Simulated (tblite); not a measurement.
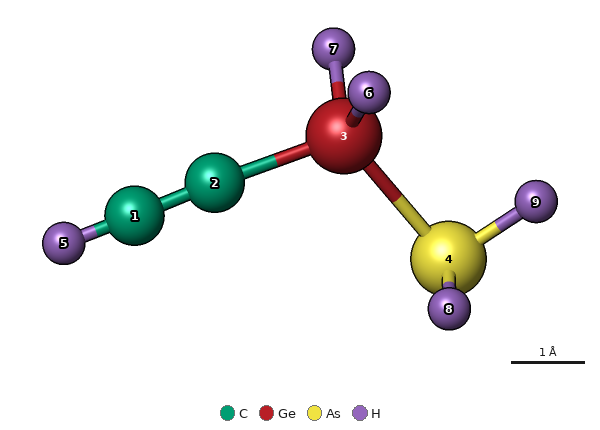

*The structure as given in the input (ball-and-stick view, seen on its broad side; atoms are numbered from 1 in the order of the input). Sticks mark near contacts.*

Bond lengths as drawn: As–Ge 2.38 Å, As–H 1.50 Å, C–C 1.20 Å, C–Ge 1.91 Å, C–H 1.05 Å and Ge–H 1.52 Å.

# Geometry relaxation of C2H5AsGe

The run: geometry relaxation of C2H5AsGe, SMILES C#[C][GeH2][AsH2]. Method and program: GFN1-xTB, R-SCC, in an applied electric field (tblite 0.8.0).

The geometry comes from this level: GFN2-xTB.

Input (script.py):
```python
import json
import numpy as np
from tblite.interface import Calculator
from tblite.library import ffi
from tblite.interface import symbols_to_numbers
from scipy.optimize import minimize

geometry = """
C      1.689330    -0.298540    -1.982560
C      1.027350     0.102760    -1.061740
Ge    -0.048770     0.663470     0.408160
As    -0.922860    -1.204450     1.605780
H      2.275960    -0.635390    -2.790230
H     -1.047610     1.629420    -0.200790
H      0.873860     1.540470     1.233300
H     -1.910310    -1.474620     0.506860
H     -1.936950    -0.323120     2.281220
"""
lines = [l.split() for l in geometry.strip().splitlines()]
symbols = [l[0] for l in lines]
numbers = np.array(symbols_to_numbers(symbols))
positions = np.array([l[1:4] for l in lines], float) / 0.5291772

calculator = Calculator("GFN1-xTB", numbers, positions, charge=0, uhf=0)
calculator.set("verbosity", 0)
calculator.set("accuracy", 0.1)
calculator.set("temperature", 50 * 3.166811563e-6)  # kB T in hartree
calculator.set("mixer-damping", 0.1)
calculator.add("electric-field", ffi.new("double[3]", [0.0009, -0.0012, -0.003]))  # atomic units
last, frames, energies, grads = [None], [], [], []

def fun(x):
    calculator.update(x.reshape(-1, 3))
    last[0] = calculator.singlepoint(last[0])
    return float(last[0].get('energy')), last[0].get('gradient').ravel()

def show(x):
    e, g = fun(x)
    frames.append(x.reshape(-1, 3).tolist())
    energies.append(e)
    grads.append(g.reshape(-1, 3).tolist())
    print(f"{len(energies) - 1:4d} {e:16.9f} {np.abs(g).max():12.3e} {np.linalg.norm(g):12.3e}")

print("step      energy/Eh       max grad     grad norm")
show(positions.ravel())
opt = minimize(fun, positions.ravel(), jac=True, method="CG", callback=show, options={"gtol": 0.0003, "maxiter": 500})
print("converged:", opt.success, "-", opt.message)
fun(opt.x)
wfn = last[0]
final = opt.x.reshape(-1, 3)
print("final geometry (angstrom)")
for s, p in zip(symbols, final * 0.529177210903):
    print(f"{s:<2} {p[0]:12.6f} {p[1]:12.6f} {p[2]:12.6f}")
print(f"Energy: {wfn.get('energy') * 2625.4996:.8f} kJ/mol")
eps = np.atleast_2d(wfn.get("orbital-energies")) * 27.211386
occ = np.atleast_2d(wfn.get("orbital-occupations"))
filled = occ.sum(axis=0) if eps.shape[0] == 1 else occ[0]
homo = np.nonzero(filled > 0.5)[0].max()
print(f"HOMO {eps[0, homo]:.4f} eV")
if homo + 1 < eps.shape[1]:
    print(f"LUMO {eps[0, homo + 1]:.4f} eV, gap {eps[0, homo + 1] - eps[0, homo]:.4f} eV")
mu = wfn.get("dipole") * 2.541746
print(f"|mu|: {np.linalg.norm(mu):.4f} D, components " + " ".join(f"{c:.4f}" for c in mu))
q = wfn.get("charges")
print("Charges:", " ".join(f"{s}{i + 1}={c:+.4f}" for i, (s, c) in enumerate(zip(symbols, q))))
out = {k: np.asarray(wfn.get(k)).tolist() for k in ("energy", "gradient", "charges", "dipole", "orbital-energies", "orbital-occupations")}
out.update(symbols=symbols, positions=(positions * 0.529177210903).tolist(), final=final.tolist(), frames=frames, step_energies=energies, grads=grads, success=bool(opt.success))
json.dump(out, open("results.json", "w"))
```

Run on 1 thread of Arm Neoverse V1, 24 GiB of memory available, shared host.

Launch command:
```bash
python script.py
```

The program's output:
```
step      energy/Eh       max grad     grad norm
   0    -10.896982450    1.545e-02    3.014e-02
   1    -10.897393436    1.692e-02    3.203e-02
   2    -10.898120307    9.335e-03    1.787e-02
   3    -10.898274065    9.495e-03    1.730e-02
   4    -10.898433421    3.817e-03    7.574e-03
   5    -10.898481305    5.077e-03    9.867e-03
   6    -10.898534044    2.230e-03    5.745e-03
   7    -10.898612260    2.924e-03    4.955e-03
   8    -10.898622605    3.133e-03    5.626e-03
   9    -10.898652603    3.048e-03    5.194e-03
  10    -10.898660350    1.514e-03    3.150e-03
  11    -10.898678384    1.210e-03    2.682e-03
  12    -10.898690666    1.960e-03    3.285e-03
  13    -10.898693830    6.455e-04    1.480e-03
  14    -10.898718179    1.814e-03    3.402e-03
  15    -10.898725746    1.897e-03    3.334e-03
  16    -10.898737073    1.309e-03    2.320e-03
  17    -10.898739902    9.805e-04    2.013e-03
  18    -10.898750247    1.144e-03    2.281e-03
  19    -10.898768084    2.552e-03    4.112e-03
  20    -10.898778291    2.068e-03    3.374e-03
  21    -10.898782287    2.490e-03    4.655e-03
  22    -10.898787361    7.815e-04    1.952e-03
  23    -10.898790816    1.100e-03    2.142e-03
  24    -10.898792211    1.044e-03    1.633e-03
  25    -10.898792533    1.169e-03    2.026e-03
  26    -10.898794232    9.874e-04    1.760e-03
  27    -10.898797405    4.914e-04    1.128e-03
  28    -10.898800256    8.624e-04    1.934e-03
  29    -10.898802236    9.186e-04    1.762e-03
  30    -10.898809772    1.317e-03    2.153e-03
  31    -10.898812356    9.526e-04    1.754e-03
  32    -10.898814477    4.451e-04    8.813e-04
  33    -10.898815492    7.691e-04    1.358e-03
  34    -10.898816455    5.067e-04    9.821e-04
  35    -10.898819232    7.682e-04    1.406e-03
  36    -10.898820471    9.183e-04    1.497e-03
  37    -10.898824939    6.781e-04    1.000e-03
  38    -10.898827993    1.067e-03    2.120e-03
  39    -10.898830452    8.486e-04    1.372e-03
  40    -10.898831346    8.946e-04    1.442e-03
  41    -10.898832005    7.936e-04    1.460e-03
  42    -10.898833285    1.259e-03    2.480e-03
  43    -10.898834930    4.239e-04    9.122e-04
  44    -10.898835740    7.821e-04    1.217e-03
  45    -10.898836426    4.583e-04    8.109e-04
  46    -10.898838408    3.998e-04    8.417e-04
  47    -10.898840042    2.563e-04    5.290e-04
converged: True - Optimization terminated successfully.
final geometry (angstrom)
C      1.675394    -0.321330    -1.958137
C      1.014260     0.112124    -1.041597
Ge    -0.057989     0.717261     0.394954
As    -0.886563    -1.156071     1.531225
H      2.257669    -0.692989    -2.765056
H     -1.043478     1.678347    -0.167779
H      0.826268     1.542997     1.261985
H     -1.857177    -1.484603     0.458710
H     -1.928384    -0.395736     2.285696
Energy: -28614.90017028 kJ/mol
HOMO -11.5010 eV
LUMO -6.4925 eV, gap 5.0085 eV
|mu|: 1.1864 D, components -0.4994 -0.8565 -0.6515
Charges: C1=-0.0195 C2=-0.0920 Ge3=+0.0344 As4=+0.0884 H5=+0.0695 H6=-0.0467 H7=-0.0574 H8=+0.0212 H9=+0.0020
```

Trajectory as extended XYZ (Å, eV, eV/Å), 11 of the 48 frames kept, from step=0 to step=47:
```
9
Properties=species:S:1:pos:R:3:forces:R:3 step=0 energy=-296.52200
C     1.6893   -0.2985   -1.9826    0.2603  -0.1465  -0.3409
C     1.0273    0.1028   -1.0617   -0.5547   0.2052   0.7943
Ge   -0.0488    0.6635    0.4082    0.0665   0.2393  -0.0737
As   -0.9229   -1.2045    1.6058   -0.1532   0.5342  -0.4594
H     2.2760   -0.6354   -2.7902    0.1699  -0.1080  -0.2557
H    -1.0476    1.6294   -0.2008    0.2585  -0.2991   0.2767
H     0.8739    1.5405    1.2333   -0.3198  -0.2597  -0.1625
H    -1.9103   -1.4746    0.5069    0.1949  -0.0361   0.1686
H    -1.9369   -0.3231    2.2812    0.0776  -0.1293   0.0527
9
Properties=species:S:1:pos:R:3:forces:R:3 step=5 energy=-296.56278
C     1.6896   -0.2980   -1.9810   -0.1762   0.1012   0.2611
C     1.0203    0.0970   -1.0495    0.1637  -0.1708  -0.2057
Ge   -0.0472    0.6724    0.4042    0.0086   0.0263  -0.0532
As   -0.9220   -1.1688    1.5797    0.0557   0.1355  -0.0825
H     2.2783   -0.6377   -2.7953    0.0157  -0.0178  -0.0367
H    -1.0362    1.6160   -0.1844   -0.0078   0.0104   0.0585
H     0.8555    1.5268    1.2282   -0.0694  -0.0399   0.0359
H    -1.9028   -1.4781    0.5109    0.0187  -0.0209  -0.0270
H    -1.9353   -0.3298    2.2872   -0.0089  -0.0239   0.0495
9
Properties=species:S:1:pos:R:3:forces:R:3 step=9 energy=-296.56745
C     1.6910   -0.3002   -1.9797   -0.0651   0.0178   0.0932
C     1.0208    0.0826   -1.0459    0.1145  -0.0669  -0.1567
Ge   -0.0457    0.6795    0.3927   -0.0487   0.0297   0.0323
As   -0.9145   -1.1486    1.5668    0.0020  -0.0466   0.0275
H     2.2777   -0.6393   -2.7974   -0.0047  -0.0076   0.0050
H    -1.0399    1.6222   -0.1755   -0.0275   0.0698  -0.0238
H     0.8435    1.5203    1.2371    0.0034   0.0137   0.0377
H    -1.8973   -1.4814    0.5061    0.0158   0.0039  -0.0150
H    -1.9355   -0.3351    2.2958    0.0103  -0.0137  -0.0003
9
Properties=species:S:1:pos:R:3:forces:R:3 step=14 energy=-296.56923
C     1.6900   -0.3089   -1.9778    0.0075  -0.0034  -0.0155
C     1.0216    0.0822   -1.0484   -0.0732   0.0529   0.0933
Ge   -0.0537    0.6889    0.3901    0.0223  -0.0627  -0.0333
As   -0.9091   -1.1519    1.5637    0.0287   0.0293  -0.0050
H     2.2762   -0.6460   -2.7953    0.0189  -0.0335  -0.0214
H    -1.0389    1.6437   -0.1781   -0.0122   0.0270  -0.0149
H     0.8336    1.5191    1.2465    0.0204   0.0256   0.0234
H    -1.8878   -1.4816    0.5012   -0.0158  -0.0156  -0.0255
H    -1.9319   -0.3455    2.2980    0.0034  -0.0196  -0.0012
9
Properties=species:S:1:pos:R:3:forces:R:3 step=19 energy=-296.57059
C     1.6839   -0.3141   -1.9716    0.0605  -0.0336  -0.0834
C     1.0173    0.0910   -1.0478   -0.0902   0.0696   0.1312
Ge   -0.0589    0.6995    0.3869    0.0210   0.0050  -0.0067
As   -0.8986   -1.1500    1.5517   -0.0058  -0.0144  -0.0194
H     2.2704   -0.6625   -2.7845    0.0096  -0.0256  -0.0135
H    -1.0330    1.6673   -0.1824   -0.0104  -0.0015  -0.0001
H     0.8253    1.5220    1.2570    0.0159   0.0131  -0.0044
H    -1.8795   -1.4883    0.4913    0.0037  -0.0046   0.0008
H    -1.9270   -0.3650    2.2994   -0.0043  -0.0081  -0.0045
9
Properties=species:S:1:pos:R:3:forces:R:3 step=24 energy=-296.57124
C     1.6807   -0.3158   -1.9685   -0.0341   0.0178   0.0537
C     1.0148    0.0984   -1.0462    0.0160   0.0084  -0.0079
Ge   -0.0607    0.7080    0.3873    0.0082   0.0108  -0.0021
As   -0.8937   -1.1508    1.5430   -0.0027  -0.0081  -0.0064
H     2.2664   -0.6744   -2.7773    0.0131  -0.0209  -0.0232
H    -1.0313    1.6789   -0.1846   -0.0058  -0.0106   0.0137
H     0.8240    1.5261    1.2620    0.0066   0.0080  -0.0132
H    -1.8755   -1.4933    0.4852    0.0021   0.0038  -0.0048
H    -1.9247   -0.3771    2.2991   -0.0034  -0.0093  -0.0098
9
Properties=species:S:1:pos:R:3:forces:R:3 step=28 energy=-296.57146
C     1.6801   -0.3160   -1.9665    0.0347  -0.0227  -0.0443
C     1.0159    0.1013   -1.0451   -0.0178   0.0217   0.0299
Ge   -0.0598    0.7099    0.3882    0.0006  -0.0350   0.0044
As   -0.8939   -1.1522    1.5416    0.0151   0.0109  -0.0031
H     2.2655   -0.6766   -2.7770   -0.0211   0.0008   0.0274
H    -1.0328    1.6770   -0.1820   -0.0201   0.0093   0.0021
H     0.8255    1.5280    1.2597    0.0164   0.0213   0.0076
H    -1.8751   -1.4925    0.4839   -0.0043   0.0013  -0.0182
H    -1.9255   -0.3790    2.2972   -0.0035  -0.0076  -0.0058
9
Properties=species:S:1:pos:R:3:forces:R:3 step=33 energy=-296.57188
C     1.6801   -0.3174   -1.9633   -0.0234   0.0141   0.0291
C     1.0184    0.1081   -1.0429    0.0194  -0.0226  -0.0396
Ge   -0.0580    0.7111    0.3911   -0.0029   0.0100   0.0080
As   -0.8924   -1.1543    1.5380    0.0015  -0.0001  -0.0038
H     2.2615   -0.6825   -2.7735   -0.0004  -0.0063   0.0060
H    -1.0388    1.6742   -0.1753   -0.0004   0.0013   0.0054
H     0.8302    1.5353    1.2561   -0.0087   0.0030   0.0078
H    -1.8736   -1.4904    0.4774    0.0134   0.0042  -0.0133
H    -1.9274   -0.3843    2.2922    0.0016  -0.0037   0.0004
9
Properties=species:S:1:pos:R:3:forces:R:3 step=38 energy=-296.57222
C     1.6778   -0.3181   -1.9618    0.0403  -0.0371  -0.0549
C     1.0144    0.1071   -1.0438   -0.0284   0.0334   0.0506
Ge   -0.0574    0.7139    0.3930   -0.0013   0.0158   0.0035
As   -0.8897   -1.1545    1.5346   -0.0005  -0.0075  -0.0015
H     2.2608   -0.6887   -2.7693   -0.0158   0.0070   0.0194
H    -1.0414    1.6758   -0.1705    0.0027  -0.0001   0.0022
H     0.8266    1.5401    1.2613   -0.0027  -0.0056  -0.0098
H    -1.8640   -1.4865    0.4660    0.0066   0.0033   0.0005
H    -1.9271   -0.3889    2.2906   -0.0010  -0.0091  -0.0100
9
Properties=species:S:1:pos:R:3:forces:R:3 step=42 energy=-296.57236
C     1.6758   -0.3200   -1.9600    0.0503  -0.0401  -0.0647
C     1.0126    0.1085   -1.0434   -0.0305   0.0399   0.0605
Ge   -0.0574    0.7161    0.3945   -0.0100   0.0129  -0.0043
As   -0.8874   -1.1553    1.5322    0.0019  -0.0067  -0.0012
H     2.2596   -0.6924   -2.7662   -0.0213   0.0086   0.0228
H    -1.0431    1.6774   -0.1677    0.0054  -0.0032   0.0027
H     0.8246    1.5427    1.2635    0.0078  -0.0001  -0.0073
H    -1.8575   -1.4838    0.4590    0.0001  -0.0020   0.0015
H    -1.9273   -0.3931    2.2881   -0.0037  -0.0094  -0.0101
9
Properties=species:S:1:pos:R:3:forces:R:3 step=47 energy=-296.57255
C     1.6754   -0.3213   -1.9581    0.0065  -0.0028  -0.0064
C     1.0143    0.1121   -1.0416    0.0022   0.0029   0.0014
Ge   -0.0580    0.7173    0.3950   -0.0088   0.0132  -0.0006
As   -0.8866   -1.1561    1.5312   -0.0006  -0.0022  -0.0030
H     2.2577   -0.6930   -2.7651   -0.0088  -0.0016   0.0098
H    -1.0435    1.6784   -0.1678    0.0053  -0.0027   0.0047
H     0.8263    1.5430    1.2620    0.0029   0.0041   0.0019
H    -1.8572   -1.4846    0.4587    0.0035  -0.0044  -0.0045
H    -1.9284   -0.3957    2.2857   -0.0023  -0.0063  -0.0032
```

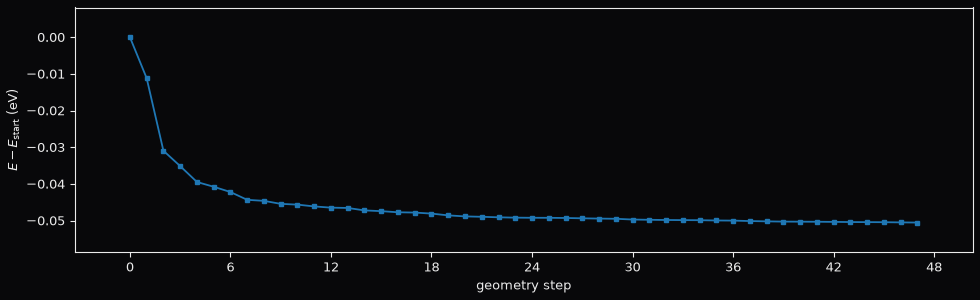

*Progress of the relaxation, step by step (steps are counted from 0).*

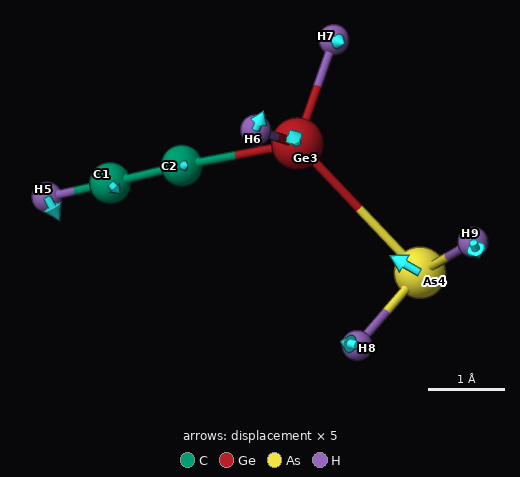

*The starting structure with the displacements as teal arrows, magnified 5 times (ball-and-stick view, seen at a tilt). The two geometries are laid on each other by the best rigid fit.*

The energy falls by 0.051 eV in 47 geometry steps. Largest force component: 0.79 eV/Å at the start, 0.013 eV/Å at the end. The atom that moves furthest after the best rigid fit is As4 (0.096 Å). Largest moves by element: As 0.096 Å, H 0.076 Å, Ge 0.057 Å, C 0.042 Å. Among the contacts that change: Ge3–As4 2.385 → 2.342 Å, Ge3–H6 1.517 → 1.487 Å, As4–H8 1.502 → 1.483 Å, C2–Ge3 1.906 → 1.892 Å. Among the angles that change: Ge3–As4–H9 90.8° → 94.9°, C2–Ge3–As4 111.3° → 108.2°, C2–Ge3–H6 104.4° → 107.2°. (Atoms are counted from 1 in the order of the input.)

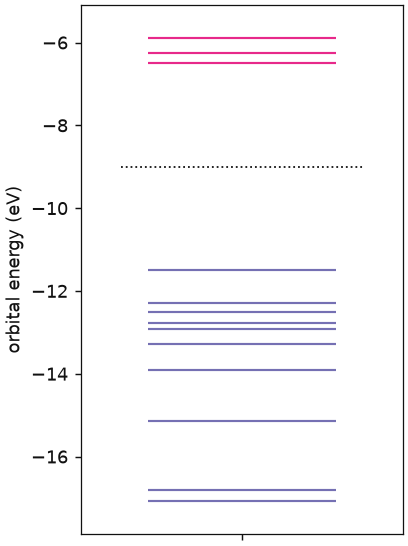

*Orbital energies near the frontier; the dotted line parts filled from empty levels, and levels within 0.02 eV of each other stand side by side.*

Highest filled −11.50 eV, lowest empty −6.49 eV, 5.01 eV apart.

Key numbers:

```csv
quantity,value
outcome,converged
total energy,−10.898840 hartree
basis functions,36
largest force,0.016 eV/Å
HOMO,−11.50 eV
LUMO,−6.49 eV
dipole moment,1.19 D
wall time,1.1 s
peak memory,0.11 GiB
```

Notes:

Settings chosen away from the usual ones: accuracy; damping; etemp; field.
